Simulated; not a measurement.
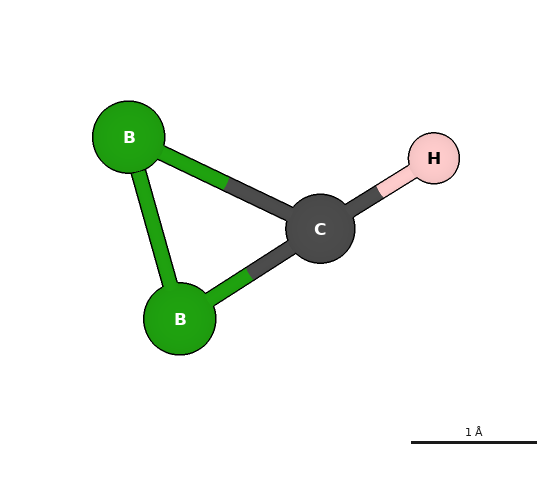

The picture comes from a calculation with the program.

Rendered structure (ball-and-stick style). Every bond is drawn as one stick, whatever its order.

Charge −1, singlet.

Description:

The species is CHB₂⁻. The point group is Cs. All atoms lie on one plane. Coordination, clear cases only: 1 C T-shaped.

The run behind this (4 atoms in its input) took 6.5 s of wall time on 2 threads of Arm Neoverse V1. The host was shared, and the program was a development build.
